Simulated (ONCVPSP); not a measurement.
**Pseudopotential generation for bromine: ONCV, LDA (Perdew-Wang 92)**

Do these settings give a usable potential? It is generated, then checked for transferability, scattering, ghosts and hardness.

The numbers are computed with ONCVPSP 4.0.1 (LDA (Perdew-Wang 92), scalar-relativistic, spin-unpolarised reference atom).

**1. The atom and the settings**

The settings as typed:

| Quantity | Value |
| --- | --- |
| element | bromine (Br, Z = 35) |
| type | optimised norm-conserving Vanderbilt (ONCV) |
| frozen core | [Ar] |
| valence charge | 17 |
| reference configuration | 3d10 4s2 4p3 (charge +2) |
| partial waves | 4s: rc 1.30 bohr, ncon 4, nbas 7, qcut 4.2 1/bohr, 2 projectors, debl 3.3 Ha; 4p: rc 1.65 bohr, ncon 5, nbas 9, qcut 5.8 1/bohr, 3 projectors, debl 2.2 Ha; 3d: rc 1.10 bohr, ncon 3, nbas 8, qcut 16.4 1/bohr, 2 projectors, debl 2.4 Ha |
| local potential | polynomial inside 1.05 bohr (lpopt 5, dvloc0 4 Ha) |
| core correction | Teter function, fcfact 3.5, rcfact 1.1 |

The nodes and maxima of the atom's own shells, from an earlier all-electron run, set the scale for the radii.

All-electron outer shells of the reference configuration (LDA (PZ), scalar-relativistic, ld1.x):

```tsv
shell	level (eV)	outermost node (bohr)	outermost maximum (bohr)
3s	-261.33	0.23	0.48
3p	-197.34	0.21	0.48
3d	-91.08	–	0.43
4s	-42.07	0.67	1.38
4p	-28.43	0.70	1.58
```

**2. Generating the potential**

Br.dat reads:

```
# ATOM AND REFERENCE CONFIGURATION
# atsym  z   nc   nv     iexc    psfile
  Br 35.00    5    3  -001012      upf
#
#   n    l    f
    1    0    2.00
    2    0    2.00
    2    1    6.00
    3    0    2.00
    3    1    6.00
    3    2   10.00
    4    0    2.00
    4    1    3.00
#
# PSEUDOPOTENTIAL AND OPTIMIZATION
# lmax
    2
#
#   l,   rc,      ep,       ncon, nbas, qcut
    0    1.30    0.00    4    7    4.20
    1    1.65    0.00    5    9    5.80
    2    1.10    0.00    3    8   16.40
#
# LOCAL POTENTIAL
# lloc, lpopt,  rc(5),   dvloc0
    4    5    1.05    4.00
#
# VANDERBILT-KLEINMAN-BYLANDER PROJECTORs
# l, nproj, debl
    0    2    3.30
    1    3    2.20
    2    2    2.40
#
# MODEL CORE CHARGE
# icmod, fcfact, rcfact
    3    3.50    1.10
#
# LOG DERIVATIVE ANALYSIS
# epsh1, epsh2, depsh
   -5.00    5.00    0.04
#
# OUTPUT GRID
# rlmax, drl
    6.00    0.01
#
# TEST CONFIGURATIONS
# ncnf
    4
# nvcnf
#   n    l    f
    3
    3    2   10.00
    4    0    2.00
    4    1    5.00
#
    3
    3    2   10.00
    4    0    2.00
    4    1    4.00
#
    3
    3    2   10.00
    4    0    2.00
    4    1    2.00
#
    3
    3    2   10.00
    4    0    1.00
    4    1    6.00
#
```

Started as:

```bash
$ oncvpsp.x < Br.dat > Br.out
```

The output, Br.out (without the consistency checks and plot data):

```text
ONCVPSP  (Optimized Norm-Conservinng Vanderbilt PSeudopotential)
scalar-relativistic version 4.0.1

#   n    l    f        energy (Ha)
    1    0    2.00    -4.8952048E+02
    2    0    2.00    -6.4490226E+01
    2    1    6.00    -5.7042833E+01
    3    0    2.00    -9.6038738E+00
    3    1    6.00    -7.2520725E+00
    3    2   10.00    -3.3470673E+00
    4    0    2.00    -1.5460132E+00
    4    1    3.00    -1.0447642E+00

Reference configufation results
  iterations    19
  all-electron total energy (Ha)   -2.60180562D+03

Begin loop to  construct optimized pseudo wave functions
and semi-local pseudopoentials for all angular momenta

   Wellstate for l =  0  n =  6
     eigenvalue =   1.7540
     asymptotic potential =   2.2540
     half-point radius =  2.8142

Calculating optimized projector #   1

 for l=   0

    Fraction of norm inside rc  0.314469
    Optimizing pswf for qcut=   4.18 a_B^-1,  ecut=   8.75 Ha
    Residual kinetic energy error=  1.44D-02 Ha

    Energy error per electron        Cutoff
         Ha          eV             Ha
         0.01000     0.27211        9.47
         0.00100     0.02721       25.25
         0.00010     0.00272       51.23
         0.00001     0.00027       60.30

Calculating optimized projector #   2

 for l=   0

    Fraction of norm inside rc  0.052249
    Optimizing pswf for qcut=   4.18 a_B^-1,  ecut=   8.75 Ha
    Residual kinetic energy error=  2.64D-02 Ha

    Energy error per electron        Cutoff
         Ha          eV             Ha
         0.01000     0.27211       12.23
         0.00100     0.02721       83.16
         0.00010     0.00272      103.26
         0.00001     0.00027      134.42

   Wellstate for l =  1  n =  6
     eigenvalue =   1.1552
     asymptotic potential =   1.6552
     half-point radius =  3.7398

   Wellstate for l =  1  n =  7
     eigenvalue =   3.3552
     asymptotic potential =   3.8552
     half-point radius =  3.4541

Calculating optimized projector #   1

 for l=   1

    Fraction of norm inside rc  0.424773
    Optimizing pswf for qcut=   5.80 a_B^-1,  ecut=  16.83 Ha
    Residual kinetic energy error=  1.83D-04 Ha

    Energy error per electron        Cutoff
         Ha          eV             Ha
         0.01000     0.27211        8.16
         0.00100     0.02721       13.77
         0.00010     0.00272       19.33
         0.00001     0.00027       69.95

Calculating optimized projector #   2

 for l=   1

    Fraction of norm inside rc  0.075077
    Optimizing pswf for qcut=   5.80 a_B^-1,  ecut=  16.83 Ha
    Residual kinetic energy error=  4.12D-04 Ha

    Energy error per electron        Cutoff
         Ha          eV             Ha
         0.01000     0.27211        5.96
         0.00100     0.02721       14.02
         0.00010     0.00272       75.52
         0.00001     0.00027      120.77

Calculating optimized projector #   3

 for l=   1

    Fraction of norm inside rc  0.052420
    Optimizing pswf for qcut=   5.80 a_B^-1,  ecut=  16.83 Ha
    Residual kinetic energy error=  3.76D-03 Ha

    Energy error per electron        Cutoff
         Ha          eV             Ha
         0.01000     0.27211       13.29
         0.00100     0.02721       25.40
         0.00010     0.00272      133.11
         0.00001     0.00027      155.96

WARNING wellstate: negative energy specified for n= 4 l=  2
WARNING scattering state with energy  0.25000000
WARNING will be used for the first projector

   Wellstate for l =  2  n =  5
     eigenvalue =   0.2500
     asymptotic potential =   0.7500
     half-point radius =  4.5943

Calculating optimized projector #   1

 for l=   2

    Fraction of norm inside rc  0.941524
    Optimizing pswf for qcut=  16.40 a_B^-1,  ecut= 134.49 Ha
    Residual kinetic energy error=  1.66D-07 Ha

    Energy error per electron        Cutoff
         Ha          eV             Ha
         0.01000     0.27211       86.31
         0.00100     0.02721      100.20
         0.00010     0.00272      111.61
         0.00001     0.00027      120.54

Calculating optimized projector #   2

 for l=   2

    Fraction of norm inside rc  0.026241
    Optimizing pswf for qcut=  16.40 a_B^-1,  ecut= 134.49 Ha
    Residual kinetic energy error=  6.47D-08 Ha

    Energy error per electron        Cutoff
         Ha          eV             Ha
         0.01000     0.27211       69.35
         0.00100     0.02721       88.47
         0.00010     0.00272      103.57
         0.00001     0.00027      115.27

Construct Vanderbilt / Kleinmman-Bylander projectors

B matrix Hermiticity error, ll=   0
   1   2   -2.3790E-04

  Orthonormal projector coefficients  1.7111E+01  3.3231E+00

B matrix Hermiticity error, ll=   1
   1   2   -1.3862E-04
   1   3    2.5370E-04
   2   3    8.2208E-05

  Orthonormal projector coefficients -3.2974E+01  6.1006E+00  1.0715E+00

B matrix Hermiticity error, ll=   2
   1   2   -3.8353E-04

  Orthonormal projector coefficients -2.4914E+01 -7.4550E+00

Model core correction analysis
  based on d2Exc/dn_idn_j

d2excae - all-electron derivatives

   -4.002241D-02   -7.253049D-03   -4.947259D-03
   -7.252792D-03   -3.303987D-02   -2.993085D-02
   -4.947152D-03   -2.993061D-02   -3.032382D-02

d2excps - pseudofunction derivatives with no core correction

   -6.334648D-02   -8.322055D-03   -5.208117D-03
   -8.321816D-03   -3.491173D-02   -3.135820D-02
   -5.208042D-03   -3.135810D-02   -3.135919D-02

rms 2nd derivative error    7.853412E-03

rmatch, rhocmatch    0.4227   95.0973

Teter function model core charge with specified parameters

d2excps - pseudofunction derivatives with core correction

   -5.834362D-02   -8.245061D-03   -5.181726D-03
   -8.244813D-03   -3.491000D-02   -3.135761D-02
   -5.181648D-03   -3.135751D-02   -3.135894D-02

rms 2nd derivative error    6.203810E-03

Pseudoatom total energy -145.928706

Diagnostic tests using Vanderbilt-Kleinman-Bylander pseudopotentials
  1 or more projectors used as specified by nproj input data

   l    rcore       rmatch      e in        delta e   norm test  slope test

   0   1.3015089   1.3410256  -1.5460132  -0.0000061   1.0000592   0.9999648
   0   1.3015089   1.3410256   1.7539868   0.0000150   1.0004987   1.0004987

   1   1.6533560   1.7035555  -1.0447642  -0.0000024   1.0000578   1.0000928
   1   1.6533560   1.7035555   1.1552358   0.0000014   1.0002557   1.0002557
   1   1.6533560   1.7035555   3.3552358   0.0000696   1.0003106   1.0003106

   2   1.1007880   1.1342103  -3.3470673  -0.0000158   1.0002948   1.0003236
   2   1.1007880   1.1342103   0.2500000   0.0000455   1.0003134   1.0003134

 Testing for bound ghosts
   n   l    E NL Schr. Eq   E Basis Diag.   E Cutoff

   1   0       -1.546019       -1.539732    109.93

       1                       -4.650855    182.41  WARNING - GHOST(-)
   2   1       -1.044767       -1.042450    182.41

   3   2       -3.347083       -3.347003    285.53

 Testing for highly-localized positive-energy ghosts
       l    <radius>/rc     E Basis Diag.   E Cutoff

       0        0.334803        3.714478    109.93  WARNING - GHOST(+)

Test configuration 0

   n   l     f        eae           eps        diff
   1   0  2.0000 -489.52047698
   2   0  2.0000  -64.49022595
   2   1  6.0000  -57.04283281
   3   0  2.0000   -9.60387381
   3   1  6.0000   -7.25207254
   3   2 10.0000   -3.34706733   -3.34708309   -1.58D-05
   4   0  2.0000   -1.54601324   -1.54601938   -6.14D-06
   4   1  3.0000   -1.04476420   -1.04476662   -2.41D-06

    Total energies and differences
      AE_ref= -2.60180562D+03  AE_tst= -2.60180562D+03  dif=  0.00D+00
      PS_ref= -1.45928706D+02  PS_tst= -1.45928706D+02  dif=  1.61D-11
      PSP excitation error= -1.61D-11

Test configuration 1

   n   l     f        eae           eps        diff
   1   0  2.0000 -488.61623129
   2   0  2.0000  -63.59622155
   2   1  6.0000  -56.14741622
   3   0  2.0000   -8.71669569
   3   1  6.0000   -6.36523848
   3   2 10.0000   -2.46213337   -2.46923247   -7.10D-03
   4   0  2.0000   -0.74674844   -0.74701509   -2.67D-04
   4   1  5.0000   -0.29408599   -0.29418200   -9.60D-05

    Total energies and differences
      AE_ref= -2.60180562D+03  AE_tst= -2.60311556D+03  dif= -1.31D+00
      PS_ref= -1.45928706D+02  PS_tst= -1.47239111D+02  dif= -1.31D+00
      PSP excitation error=  4.63D-04

Test configuration 2

   n   l     f        eae           eps        diff
   1   0  2.0000 -489.03448699
   2   0  2.0000  -64.01094848
   2   1  6.0000  -56.56263978
   3   0  2.0000   -9.12914438
   3   1  6.0000   -6.77757650
   3   2 10.0000   -2.87380295   -2.87831292   -4.51D-03
   4   0  2.0000   -1.12422470   -1.12447933   -2.55D-04
   4   1  4.0000   -0.64797327   -0.64812272   -1.49D-04

    Total energies and differences
      AE_ref= -2.60180562D+03  AE_tst= -2.60264869D+03  dif= -8.43D-01
      PS_ref= -1.45928706D+02  PS_tst= -1.46772016D+02  dif= -8.43D-01
      PSP excitation error=  2.47D-04

Test configuration 3

   n   l     f        eae           eps        diff
   1   0  2.0000 -490.06524433
   2   0  2.0000  -65.02466228
   2   1  6.0000  -57.57865758
   3   0  2.0000  -10.13109651
   3   1  6.0000   -7.77891541
   3   2 10.0000   -3.87206153   -3.86545050    6.61D-03
   4   0  2.0000   -2.00278712   -2.00212441    6.63D-04
   4   1  2.0000   -1.47594795   -1.47541519    5.33D-04

    Total energies and differences
      AE_ref= -2.60180562D+03  AE_tst= -2.60054808D+03  dif=  1.26D+00
      PS_ref= -1.45928706D+02  PS_tst= -1.44671170D+02  dif=  1.26D+00
      PSP excitation error=  9.11D-06

Test configuration 4

   n   l     f        eae           eps        diff
   1   0  2.0000 -488.67393870
   2   0  2.0000  -63.65312393
   2   1  6.0000  -56.20388850
   3   0  2.0000   -8.77398462
   3   1  6.0000   -6.42219464
   3   2 10.0000   -2.51811388   -2.52677479   -8.66D-03
   4   0  1.0000   -0.77602654   -0.77630730   -2.81D-04
   4   1  6.0000   -0.31578862   -0.31583795   -4.93D-05

    Total energies and differences
      AE_ref= -2.60180562D+03  AE_tst= -2.60265909D+03  dif= -8.53D-01
      PS_ref= -1.45928706D+02  PS_tst= -1.46782416D+02  dif= -8.54D-01
      PSP excitation error=  2.39D-04
```

It took 4.1 s on 1 thread of Intel Xeon Platinum 8488C, shared host.

The projector energies used in the d channel were -3.347, 0.250 Ha; the program set a typed value aside.

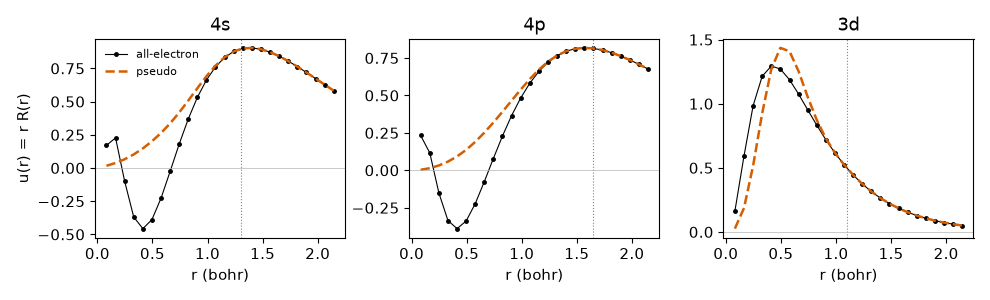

Bound waves of the atom and their pseudo partners (4s, 4p, 3d), with the matching radii dotted. The curves join 26 sampled radii, too few to resolve the innermost nodes.

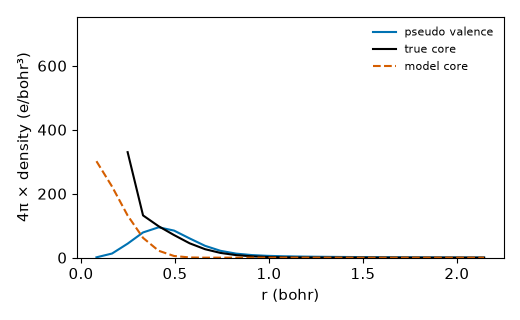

Valence density, true core and model core. The true core is left out near the nucleus, where the program caps it.

**3. Transferability, from the output's test configurations**

Energies count from the reference configuration 3d10 4s2 4p3; the error is all-electron less pseudo.

```tsv
valence configuration	charge	ΔE all-electron (eV)	error AE − PS (meV)
3d10 4s2 4p5	0	-35.645	+13
3d10 4s2 4p4	+1	-22.941	+6.7
3d10 4s2 4p2	+3	34.220	+0.2
3d10 4s1 4p6	0	-23.224	+6.5
```

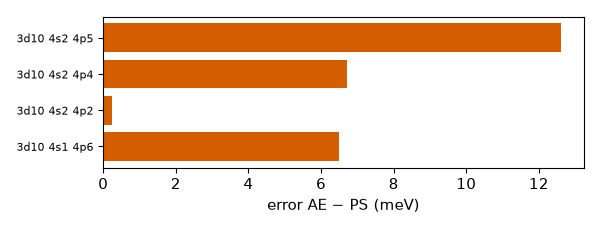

Error of the potential in each test configuration.

**4. Logarithmic derivatives**

Taken from the files of the generation run. The phase is arctan(r·R′/R) of the radial function R, unwrapped, with energies in Ha. A pole is an energy at which the radial function vanishes at the test radius. The pseudo phase is shifted by a multiple of π to meet the all-electron one at the reference energy. Levels narrower than the energy grid can be missing from the poles. The last column is the largest difference on the grid between −0.5 and +0.5 Ha.

| channel | radius (bohr) | reference (Ha) | poles AE | poles PS | window around the reference with phases within 0.05 rad (Ha) | largest difference near zero (rad) |
| --- | --- | --- | --- | --- | --- | --- |
| s | 1.32 | -1.55 | 3.90 | 3.44, 4.47 | below 3.6 | 0.001 |
| p | 1.67 | -1.04 | 1.40 | -4.64, 1.40 | above -4.6 | 0.000 |
| d | 1.11 | -3.35 | -2.75 | -2.75 | the whole range | 0.000 |

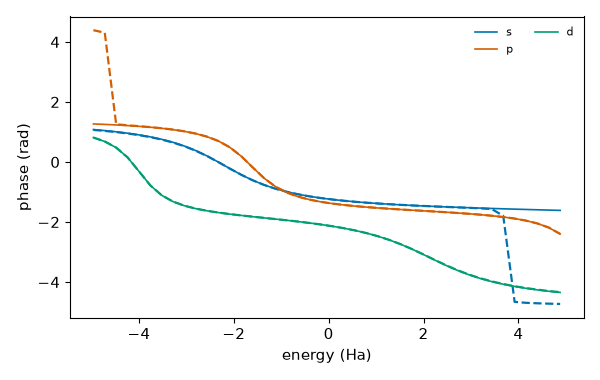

All-electron (solid) and pseudo (dashed) phases against energy.

**5. Plane-wave cutoff and ghosts**

Read off the output, the cutoffs (Ha) at which the residual kinetic energy of the hardest occupied pseudo-wave falls to 1 and 0.1 mHa per electron: 100 Ha and 112 Ha.

The program's own ghost test: GHOST(-) flagged for p at -126.6 eV; GHOST(+) flagged for s at 101.1 eV.

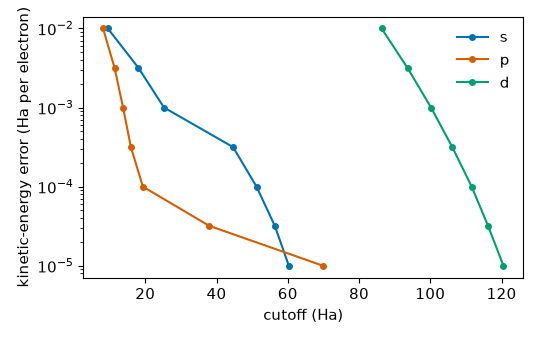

Convergence profile of the first projector's wave in each channel.

**6. Summary of results**

| quantity | value |
| --- | --- |
| cutoffs for 1 and 0.1 mHa per electron, occupied waves | 100 Ha and 112 Ha |
| bound ghosts | p at -126.56 eV |
| GHOST(+) flags | s at 101 eV |
| largest test error (AE − PS) | +13 meV, for 3d10 4s2 4p5 |
| largest phase difference near zero energy, channels read | 0.001 rad |
| rms error of d²Exc/dn², without and with the model core | 7.85 and 6.20 mHa |
| projector energies reset by the program | d: -3.347, 0.250 Ha |

A bound ghost (p) makes it unfit for use: electrons can fall into a state that the atom doesn't have. By total energies transferability is good: the largest error is 13 meV on 35.6 eV, for 3d10 4s2 4p5. Atomic tests can pass in spite of a ghost, since they solve only for the levels asked. The potential is very hard: the looser tolerance needs 100 Ha. At the looser tolerance the 3d wave is the slowest; 4s needs 25 Ha. Near zero energy the phases of the channels with partial waves agree within 0.001 rad. The pseudo curves have a pole with no partner nearby in the atom's: p at -4.64 Ha. The program also flags highly localised states, GHOST(+) (s).
